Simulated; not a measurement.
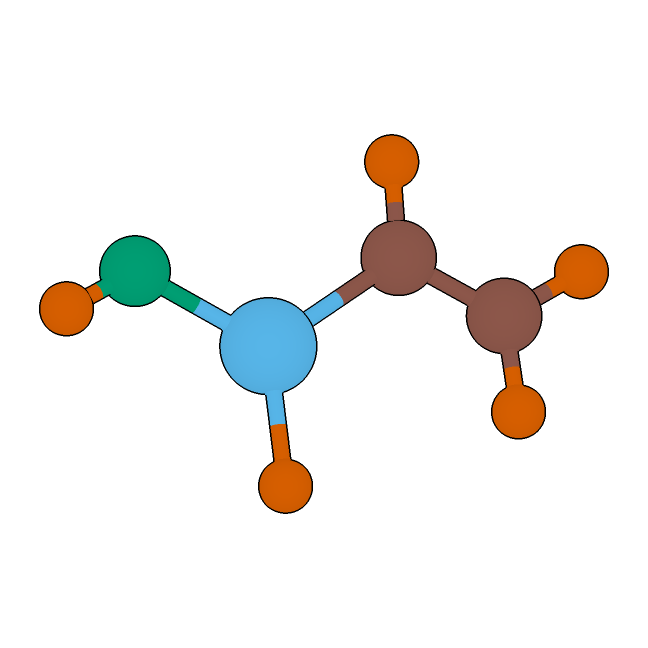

Ball-and-stick drawing of a structure. Every bond is drawn as one stick, whatever its order. Colours: carbon brown, aluminium blue, oxygen teal, hydrogen orange.

The computed structure is the end point of a PBE0-D4/def2-TZVP optimisation. No frequency run is at hand to confirm it as a minimum.

Count the atoms of each element.

Answer. C2H5AlO, 9 atoms: 2 carbon, 5 hydrogen, 1 aluminium and 1 oxygen.

How many atoms are distinct by symmetry?

Answer. 9: 1 C, 1 C, 1 Al, 1 O, 1 H, 1 H, 1 H, 1 H, 1 H.

The parts below concern this one geometry. Atoms keep their numbers from picture to picture.

Shape

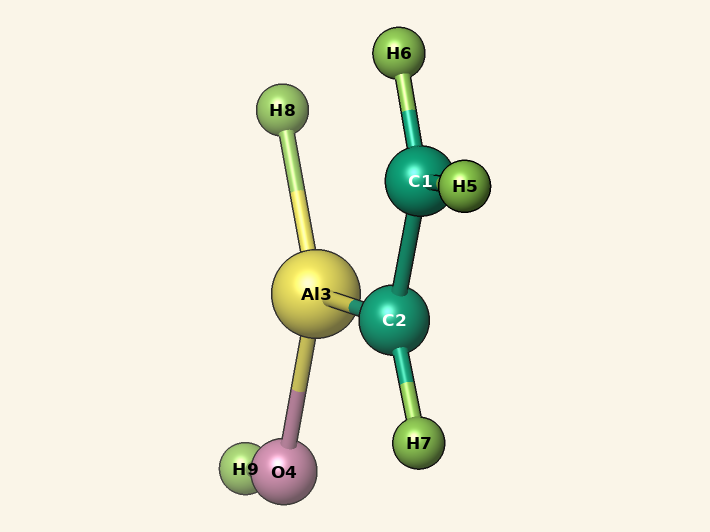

Al3 lies behind C2. The molecule seen a little off the C2–Al3 bond, C2 in front. Distant atoms are faded towards the background colour. No frequency run is at hand to confirm it as a minimum.

What is the torsion angle C1–C2–Al3–O4? The sign is positive where the front bond must turn clockwise to cover the back bond.

Answer. 180°, antiperiplanar (anti).

Charges

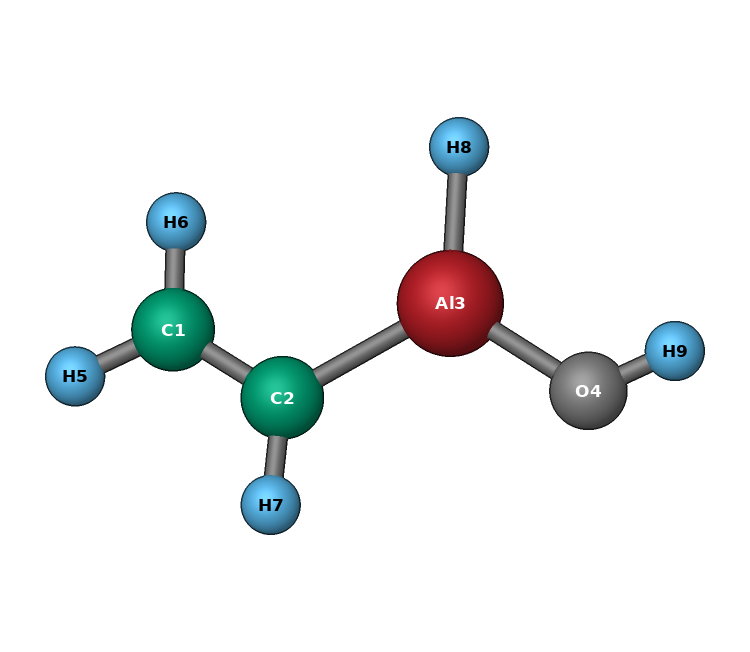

The questions are on Mulliken charges. No frequency run is at hand to confirm it as a minimum. Properties computed with RKS PBE0-D4/def2-TZVP.

List the Mulliken charges.

```json
{"atom": "C1", "value (e)": "−0.24"}
{"atom": "C2", "value (e)": "−0.30"}
{"atom": "Al3", "value (e)": "0.48"}
{"atom": "O4", "value (e)": "−0.55"}
{"atom": "H5", "value (e)": "0.12"}
{"atom": "H6", "value (e)": "0.13"}
{"atom": "H7", "value (e)": "0.13"}
{"atom": "H8", "value (e)": "−0.10"}
{"atom": "H9", "value (e)": "0.31"}
```

Dipole moment

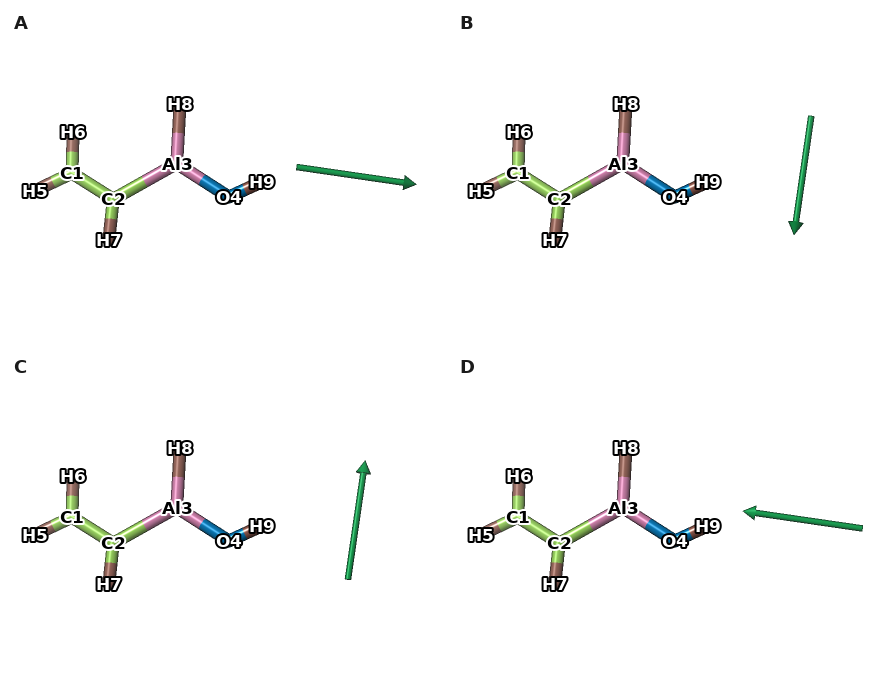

The same molecule four times, each with an arrow. No frequency run is at hand to confirm it as a minimum. Level of theory: RKS PBE0-D4/def2-TZVP.

Which arrow points along the dipole moment, from the negative to the positive end?

Answer. C. The dipole moment is 0.62 D; it points from the side of H7 to the side of H8 (the outermost atoms at the two ends).

Electronic properties

No frequency run is at hand to confirm it as a minimum. Properties computed with RKS PBE0-D4/def2-TZVPP.

Computed properties:

- HOMO energy (Kohn–Sham orbital): −8.05 eV
- LUMO energy (Kohn–Sham orbital): −1.05 eV
- HOMO–LUMO gap: 7.00 eV
- dispersion correction: −11.7 kJ/mol

Mulliken values depend strongly on the basis set and can even reverse the polarity of a bond.

Wall times with 9 atoms in the input: PBE0-D4/def2-TZVPP, 3.1 s; PBE0-D4/def2-TZVP, 26 s. They ran on 2 threads of Arm Neoverse V1. Launch command: `dft run in.yaml --threads 2 --pin off --events-out ev --progress --plain --max-ram 4352MiB`. This isn't a like-for-like benchmark. The hosts were shared, so the times are rough. The program was a development build.
